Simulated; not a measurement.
## Molecular dynamics of ZrHClOF2 (part 1 of 2)

ZrHClOF2, computed with RKS PBE-D4/def2-SVP.

One setting was made poor on purpose. It belongs to a series of runs on one base structure; here: dynamics from the start. Figures and captions count atoms from 1; the log counts them from 0 in places.

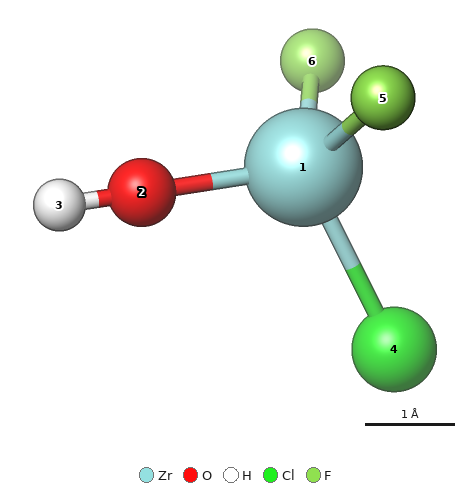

Figure 1. The starting structure (ball-and-stick view, seen at a tilt; atoms are numbered from 1 in the order of the input). Sticks mark near contacts. Bond lengths as drawn: Cl–Zr 2.37 Å, F–Zr 1.91 Å, H–O 0.97 Å and O–Zr 1.90 Å.

### Input file
```yaml
crystal:
  periodic: [false, false, false]
  atoms:
    - { symbol: Zr, position_ang: [-0.069892, -0.025735, -0.0691] }
    - { symbol: O, position_ang: [-0.323656, -0.11058, 1.816912] }
    - { symbol: H, position_ang: [-0.45466, -0.15623, 2.773945] }
    - { symbol: Cl, position_ang: [2.244449, -0.006512, -0.575181] }
    - { symbol: F, position_ang: [-0.89528, 1.560724, -0.743865] }
    - { symbol: F, position_ang: [-0.89926, -1.543066, -0.883411] }
basis:
  gaussian: { orbitals: def2-SVP }
hamiltonian:
  xc: pbe
  dispersion: d4
md:
  timestep: 2.0
  n_steps: 40
  ensemble: nvt_langevin
  temperature: 1500.0
  initial_velocities: maxwell_boltzmann
  seed: 640657
  friction: 0.02
```

Run on 2 threads of Arm Neoverse V1, 24 GiB of memory available, shared host.

Command:
```bash
dft run input.yaml --threads 2 --pin off --max-ram 3072MiB --backend cpu --events-out ev --progress --plain --runs-dir out
```

### The program's output
```
Engine: dft, aarch64-unknown-linux-gnu
Functional definition: PBE
  parameter kappa = 0.804
  parameter beta = 0.06672455060314922
  exchange = pbe_x(kappa = kappa, mu = beta*pi^2/3)
  correlation = pbe_c(beta = beta)
970 factors; their error is unknown
mean field evaluation 1: about -21277.6377 eV, gradient 7.6e1 eV
mean field evaluation 2: about -21143.0816 eV, gradient 2.6e2 eV
mean field evaluation 4: about -21286.4588 eV, gradient 2.0e1 eV
mean field evaluation 8: about -21287.2993 eV, gradient 2.1e-1 eV
mean field evaluation 16: about -21287.2596 eV, gradient 3.4e-4 eV
mean field -21287.25955515 eV, -782.2923596290 hartree, gradient 6.2e-5 eV, S^2 0.000000; 0 other end points of the search recorded, 0 dependent functions left out
the calculation of the forces begins
reference -21287.25963208 eV, -782.2923624561 hartree; 28, 28 occupied and 68, 68 virtual orbitals, 970 factors
md step     0: t =     0.00 fs  T =  1250.0 K  F+E_penalty+E_count = -21287.39078271 eV  E_kin = 0.969450 eV  (27 SCF iters)
these checks for a lower state are left out or cut short: starts, cluster_reference, orbital_swaps, neighbouring_geometries, increment
970 factors; their error is unknown
mean field -21287.09315208 eV, -782.2862444290 hartree, gradient 1.3e-5 eV, S^2 0.000000; 0 other end points of the search recorded, 0 dependent functions left out
[... from here on the field's lines of each further geometry are left out, up to the last ...]
md step     1: t =     2.00 fs  T =  1127.2 K  F+E_penalty+E_count = -21287.22478215 eV  E_kin = 0.874205 eV  (29 SCF iters, 15 dispersion substeps)
md step     2: t =     4.00 fs  T =  1100.3 K  F+E_penalty+E_count = -21287.25739910 eV  E_kin = 0.853354 eV  (28 SCF iters, 15 dispersion substeps)
md step     3: t =     6.00 fs  T =   894.1 K  F+E_penalty+E_count = -21287.22472788 eV  E_kin = 0.693394 eV  (28 SCF iters, 15 dispersion substeps)
md step     4: t =     8.00 fs  T =   968.9 K  F+E_penalty+E_count = -21287.20036298 eV  E_kin = 0.751415 eV  (28 SCF iters, 15 dispersion substeps)
md step     5: t =    10.00 fs  T =   827.6 K  F+E_penalty+E_count = -21287.05563818 eV  E_kin = 0.641881 eV  (28 SCF iters, 15 dispersion substeps)
md step     6: t =    12.00 fs  T =   939.1 K  F+E_penalty+E_count = -21287.08065503 eV  E_kin = 0.728335 eV  (28 SCF iters, 15 dispersion substeps)
md step     7: t =    14.00 fs  T =   987.6 K  F+E_penalty+E_count = -21287.00932539 eV  E_kin = 0.765913 eV  (29 SCF iters, 15 dispersion substeps)
md step     8: t =    16.00 fs  T =  1016.4 K  F+E_penalty+E_count = -21287.02224725 eV  E_kin = 0.788317 eV  (28 SCF iters, 15 dispersion substeps)
md step     9: t =    18.00 fs  T =   920.0 K  F+E_penalty+E_count = -21286.95962787 eV  E_kin = 0.713525 eV  (29 SCF iters, 15 dispersion substeps)
md step    10: t =    20.00 fs  T =   787.2 K  F+E_penalty+E_count = -21286.93338298 eV  E_kin = 0.610532 eV  (28 SCF iters, 15 dispersion substeps)
md step    11: t =    22.00 fs  T =   796.4 K  F+E_penalty+E_count = -21286.88241401 eV  E_kin = 0.617675 eV  (29 SCF iters, 15 dispersion substeps)
md step    12: t =    24.00 fs  T =  1023.8 K  F+E_penalty+E_count = -21286.86006333 eV  E_kin = 0.793987 eV  (28 SCF iters, 15 dispersion substeps)
md step    13: t =    26.00 fs  T =  1245.7 K  F+E_penalty+E_count = -21286.84310361 eV  E_kin = 0.966107 eV  (29 SCF iters, 15 dispersion substeps)
md step    14: t =    28.00 fs  T =  1273.0 K  F+E_penalty+E_count = -21286.87263075 eV  E_kin = 0.987323 eV  (30 SCF iters, 15 dispersion substeps)
md step    15: t =    30.00 fs  T =   976.9 K  F+E_penalty+E_count = -21286.88057114 eV  E_kin = 0.757620 eV  (29 SCF iters, 15 dispersion substeps)
md step    16: t =    32.00 fs  T =   926.7 K  F+E_penalty+E_count = -21286.88843368 eV  E_kin = 0.718710 eV  (29 SCF iters, 15 dispersion substeps)
md step    17: t =    34.00 fs  T =  1117.2 K  F+E_penalty+E_count = -21286.88190368 eV  E_kin = 0.866436 eV  (30 SCF iters, 15 dispersion substeps)
md step    18: t =    36.00 fs  T =  1225.6 K  F+E_penalty+E_count = -21286.84478578 eV  E_kin = 0.950564 eV  (30 SCF iters, 15 dispersion substeps)
md step    19: t =    38.00 fs  T =   905.5 K  F+E_penalty+E_count = -21286.76437479 eV  E_kin = 0.702249 eV  (30 SCF iters, 15 dispersion substeps)
md step    20: t =    40.00 fs  T =  1083.5 K  F+E_penalty+E_count = -21286.68622116 eV  E_kin = 0.840287 eV  (29 SCF iters, 15 dispersion substeps)
md step    21: t =    42.00 fs  T =  1109.3 K  F+E_penalty+E_count = -21286.63705998 eV  E_kin = 0.860345 eV  (30 SCF iters, 15 dispersion substeps)
md step    22: t =    44.00 fs  T =  1321.3 K  F+E_penalty+E_count = -21286.64994346 eV  E_kin = 1.024712 eV  (31 SCF iters, 15 dispersion substeps)
md step    23: t =    46.00 fs  T =  1194.8 K  F+E_penalty+E_count = -21286.69361628 eV  E_kin = 0.926601 eV  (30 SCF iters, 15 dispersion substeps)
md step    24: t =    48.00 fs  T =  1250.6 K  F+E_penalty+E_count = -21286.74213826 eV  E_kin = 0.969944 eV  (30 SCF iters, 15 dispersion substeps)
md step    25: t =    50.00 fs  T =  1140.2 K  F+E_penalty+E_count = -21286.73201102 eV  E_kin = 0.884307 eV  (30 SCF iters, 15 dispersion substeps)
md step    26: t =    52.00 fs  T =  1311.1 K  F+E_penalty+E_count = -21286.73760044 eV  E_kin = 1.016859 eV  (29 SCF iters, 15 dispersion substeps)
md step    27: t =    54.00 fs  T =  1408.2 K  F+E_penalty+E_count = -21286.68894732 eV  E_kin = 1.092146 eV  (29 SCF iters, 15 dispersion substeps)
md step    28: t =    56.00 fs  T =  1061.7 K  F+E_penalty+E_count = -21286.56769671 eV  E_kin = 0.823383 eV  (29 SCF iters, 15 dispersion substeps)
md step    29: t =    58.00 fs  T =   755.0 K  F+E_penalty+E_count = -21286.52302631 eV  E_kin = 0.585528 eV  (29 SCF iters, 15 dispersion substeps)
md step    30: t =    60.00 fs  T =   720.7 K  F+E_penalty+E_count = -21286.39568853 eV  E_kin = 0.558978 eV  (29 SCF iters, 15 dispersion substeps)
md step    31: t =    62.00 fs  T =   705.7 K  F+E_penalty+E_count = -21286.35743050 eV  E_kin = 0.547295 eV  (29 SCF iters, 15 dispersion substeps)
md step    32: t =    64.00 fs  T =   585.0 K  F+E_penalty+E_count = -21286.34378945 eV  E_kin = 0.453709 eV  (29 SCF iters, 15 dispersion substeps)
md step    33: t =    66.00 fs  T =   713.2 K  F+E_penalty+E_count = -21286.43499716 eV  E_kin = 0.553118 eV  (31 SCF iters, 15 dispersion substeps)
md step    34: t =    68.00 fs  T =   985.3 K  F+E_penalty+E_count = -21286.45872628 eV  E_kin = 0.764142 eV  (29 SCF iters, 15 dispersion substeps)
md step    35: t =    70.00 fs  T =  1067.7 K  F+E_penalty+E_count = -21286.56199773 eV  E_kin = 0.828058 eV  (29 SCF iters, 15 dispersion substeps)
md step    36: t =    72.00 fs  T =  1012.4 K  F+E_penalty+E_count = -21286.69297079 eV  E_kin = 0.785180 eV  (31 SCF iters, 15 dispersion substeps)
md step    37: t =    74.00 fs  T =  1015.7 K  F+E_penalty+E_count = -21286.72878979 eV  E_kin = 0.787745 eV  (29 SCF iters, 15 dispersion substeps)
md step    38: t =    76.00 fs  T =  1223.8 K  F+E_penalty+E_count = -21286.77491030 eV  E_kin = 0.949155 eV  (29 SCF iters, 15 dispersion substeps)
md step    39: t =    78.00 fs  T =  1238.5 K  F+E_penalty+E_count = -21286.68691008 eV  E_kin = 0.960523 eV  (30 SCF iters, 15 dispersion substeps)
the calculation of the forces begins
reference -21286.78788282 eV, -782.2750259906 hartree; 28, 28 occupied and 68, 68 virtual orbitals, 970 factors
970 factors; their error is unknown
mean field evaluation 352: about -21286.8271 eV, gradient 5.9e-2 eV
mean field -21286.78780638 eV, -782.2750231814 hartree, gradient 1.9e-5 eV, S^2 0.000000; 1 other end points of the search recorded, 0 dependent functions left out
the calculation of the forces begins
reference -21286.78788282 eV, -782.2750259906 hartree; 28, 28 occupied and 68, 68 virtual orbitals, 970 factors
md step    40: t =    80.00 fs  T =  1392.0 K  F+E_penalty+E_count = -21286.91802076 eV  E_kin = 1.079554 eV  (30 SCF iters, 15 dispersion substeps)
```

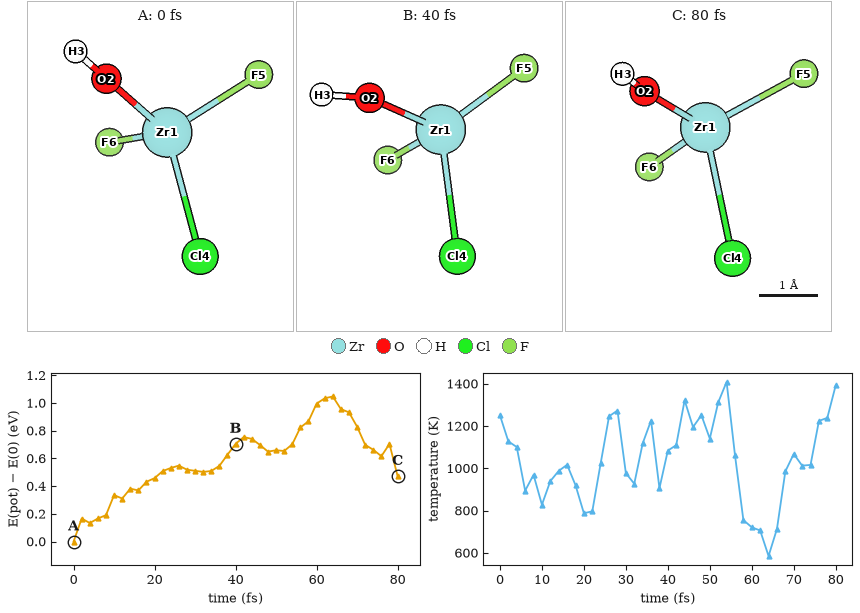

Figure 2. Frames of the molecular dynamics (ball-and-stick, seen at a tilt) above the curves, on which the letters mark them. The trajectory kept here has 41 frames over 80 fs. The temperature starts at 1250 K, ranges from 585 to 1408 K and averages 1062 K over the second half. The potential energy ends 0.473 eV above its first value. After an unweighted best fit of the last frame on the first, the root-mean-square displacement is 0.24 Å.

```
Total energy: -21286.91809720 eV, -782.2798112809 hartree
Atom 0 at    -0.041630    -0.115936    -0.027697 Å, force     1.632719     0.074159    -0.039683 eV/Å
Atom 1 at     0.173920    -0.399696     1.906838 Å, force    -0.445059     0.185837    -0.523952 eV/Å
Atom 2 at     0.338993    -0.382439     2.881787 Å, force    -0.160506    -0.036391    -1.040237 eV/Å
Atom 3 at     2.321275     0.138845    -0.616787 Å, force    -1.143659     0.175717     0.278697 eV/Å
Atom 4 at    -1.022045     1.508921    -0.580493 Å, force     0.575565    -1.274569     0.451497 eV/Å
Atom 5 at    -0.217078    -1.694298    -1.173828 Å, force    -0.459059     0.875247     0.873678 eV/Å
Dipole moment:    -0.371256    -0.053870     0.688233 e Å
```

### Trajectory as extended XYZ (Å, eV, eV/Å), 41 frames, from step=0 to step=40
```
6
Properties=species:S:1:pos:R:3:forces:R:3 step=0 time_fs=0.0 energy=-21287.39078 temperature=1250.0
Zr   -0.0699   -0.0257   -0.0691    0.0010  -0.0004   0.0038
O    -0.3237   -0.1106    1.8169    0.0006  -0.0001  -0.0066
H    -0.4547   -0.1562    2.7739    0.0009   0.0005   0.0024
Cl    2.2444   -0.0065   -0.5752   -0.0026   0.0001   0.0014
F    -0.8953    1.5607   -0.7439    0.0002   0.0006  -0.0002
F    -0.8993   -1.5431   -0.8834   -0.0001  -0.0007  -0.0008
6
Properties=species:S:1:pos:R:3:forces:R:3 step=1 time_fs=2.0 energy=-21287.22478 temperature=1127.2
Zr   -0.0653   -0.0228   -0.0675   -0.2695   0.6545  -0.7530
O    -0.3261   -0.1152    1.7910   -0.3729  -0.5433   3.9186
H    -0.4200   -0.2710    2.8246    0.2777   0.4949  -3.1697
Cl    2.2332   -0.0181   -0.5603    0.2973   0.0058  -0.0510
F    -0.9147    1.5688   -0.7593    0.2014  -0.3304   0.1735
F    -0.8791   -1.5296   -0.8904   -0.1339  -0.2816  -0.1185
6
Properties=species:S:1:pos:R:3:forces:R:3 step=2 time_fs=4.0 energy=-21287.25740 temperature=1100.3
Zr   -0.0615   -0.0181   -0.0662   -0.5518   1.1599  -1.5429
O    -0.3265   -0.1220    1.7719   -0.2524  -0.7016   3.6285
H    -0.3706   -0.3687    2.7609    0.0657   0.5917  -2.1667
Cl    2.2236   -0.0339   -0.5477    0.5434   0.0110  -0.0882
F    -0.9341    1.5783   -0.7740    0.3943  -0.6301   0.3396
F    -0.8622   -1.5198   -0.8973   -0.1991  -0.4309  -0.1703
6
Properties=species:S:1:pos:R:3:forces:R:3 step=3 time_fs=6.0 energy=-21287.22473 temperature=894.1
Zr   -0.0596   -0.0145   -0.0655   -0.7967   1.5717  -2.0453
O    -0.3225   -0.1294    1.7641   -0.2060   0.4844  -0.2303
H    -0.3048   -0.4497    2.6376   -0.0312  -0.6647   2.1564
Cl    2.2141   -0.0496   -0.5347    0.7538   0.0121  -0.1230
F    -0.9532    1.5819   -0.7878    0.5382  -0.8320   0.4632
F    -0.8471   -1.5124   -0.9016   -0.2581  -0.5715  -0.2210
6
Properties=species:S:1:pos:R:3:forces:R:3 step=4 time_fs=8.0 energy=-21287.20036 temperature=968.9
Zr   -0.0589   -0.0117   -0.0667   -0.9774   1.9716  -2.2980
O    -0.3165   -0.1356    1.7560   -0.1902  -0.3710   2.2329
H    -0.2346   -0.5653    2.6222   -0.0931   0.1382   0.0528
Cl    2.2027   -0.0656   -0.5215    1.0174   0.0079  -0.1746
F    -0.9714    1.5821   -0.7970    0.6188  -0.9214   0.5281
F    -0.8314   -1.5052   -0.9029   -0.3756  -0.8253  -0.3412
6
Properties=species:S:1:pos:R:3:forces:R:3 step=5 time_fs=10.0 energy=-21287.05564 temperature=827.6
Zr   -0.0586   -0.0105   -0.0686   -1.1439   2.2322  -2.4018
O    -0.3065   -0.1415    1.7515    0.0960  -1.7407   4.5421
H    -0.1717   -0.6923    2.6145   -0.4163   1.4747  -2.0256
Cl    2.1917   -0.0818   -0.5097    1.2792   0.0030  -0.2291
F    -0.9885    1.5764   -0.8040    0.6559  -0.9301   0.5553
F    -0.8158   -1.5018   -0.9055   -0.4708  -1.0390  -0.4409
6
Properties=species:S:1:pos:R:3:forces:R:3 step=6 time_fs=12.0 energy=-21287.08066 temperature=939.1
Zr   -0.0573   -0.0113   -0.0703   -1.4751   2.3067  -2.3775
O    -0.2899   -0.1503    1.7560    0.0152  -1.2864   3.4470
H    -0.1266   -0.7545    2.5393   -0.3240   0.9920  -0.9645
Cl    2.1818   -0.0977   -0.4977    1.5162   0.0016  -0.2808
F    -1.0090    1.5667   -0.8112    0.7252  -0.9726   0.5978
F    -0.8025   -1.5059   -0.9122   -0.4574  -1.0413  -0.4220
6
Properties=species:S:1:pos:R:3:forces:R:3 step=7 time_fs=14.0 energy=-21287.00932 temperature=987.6
Zr   -0.0543   -0.0128   -0.0724   -2.0522   2.2282  -2.1573
O    -0.2691   -0.1596    1.7689   -0.7090   1.4677  -0.3204
H    -0.0949   -0.7528    2.4522    0.4589  -1.7676   2.4406
Cl    2.1709   -0.1132   -0.4860    1.7901   0.0020  -0.3423
F    -1.0345    1.5571   -0.8200    0.8569  -1.0917   0.6714
F    -0.7901   -1.5162   -0.9228   -0.3447  -0.8386  -0.2920
6
Properties=species:S:1:pos:R:3:forces:R:3 step=8 time_fs=16.0 energy=-21287.02225 temperature=1016.4
Zr   -0.0486   -0.0158   -0.0750   -2.7477   2.1231  -1.8330
O    -0.2437   -0.1667    1.7818   -0.3871   0.4514   0.5557
H    -0.0439   -0.7956    2.4627    0.1794  -0.7043   1.1133
Cl    2.1589   -0.1278   -0.4753    2.1730  -0.0078  -0.4309
F    -1.0583    1.5496   -0.8296    1.0094  -1.2343   0.7568
F    -0.7816   -1.5261   -0.9351   -0.2271  -0.6281  -0.1619
6
Properties=species:S:1:pos:R:3:forces:R:3 step=9 time_fs=18.0 energy=-21286.95963 temperature=920.0
Zr   -0.0419   -0.0182   -0.0780   -3.4449   1.9909  -1.3482
O    -0.2194   -0.1771    1.7951    0.2133  -1.2273   2.0251
H     0.0110   -0.8414    2.5108   -0.3918   1.0506  -0.8778
Cl    2.1466   -0.1398   -0.4629    2.6356  -0.0218  -0.5347
F    -1.0789    1.5417   -0.8354    1.1276  -1.3201   0.8093
F    -0.7716   -1.5329   -0.9478   -0.1399  -0.4723  -0.0737
6
Properties=species:S:1:pos:R:3:forces:R:3 step=10 time_fs=20.0 energy=-21286.93338 temperature=787.2
Zr   -0.0353   -0.0184   -0.0812   -4.0331   1.7255  -0.6884
O    -0.1945   -0.1884    1.8147    0.0881  -0.7193   0.9362
H     0.0376   -0.8510    2.5097   -0.2337   0.6169  -0.4191
Cl    2.1360   -0.1476   -0.4523    3.0780  -0.0323  -0.6339
F    -1.0936    1.5259   -0.8373    1.1608  -1.2708   0.7965
F    -0.7599   -1.5382   -0.9597   -0.0601  -0.3200   0.0088
6
Properties=species:S:1:pos:R:3:forces:R:3 step=11 time_fs=22.0 energy=-21286.88241 temperature=796.4
Zr   -0.0292   -0.0181   -0.0837   -4.4745   1.3827  -0.0874
O    -0.1659   -0.1965    1.8364   -0.3768   0.7269  -1.0667
H     0.0508   -0.8471    2.4915    0.2464  -0.7644   0.9995
Cl    2.1291   -0.1565   -0.4449    3.4180  -0.0401  -0.7172
F    -1.1062    1.5068   -0.8360    1.1573  -1.1673   0.7576
F    -0.7508   -1.5431   -0.9719    0.0295  -0.1377   0.1142
```

Time and hardware: the PBE-D4/def2-SVP dynamics run behind this (6 atoms in its input) needed 87 s (wall time) on 2 threads of Arm Neoverse V1. The machine was shared, and the program was a development build.
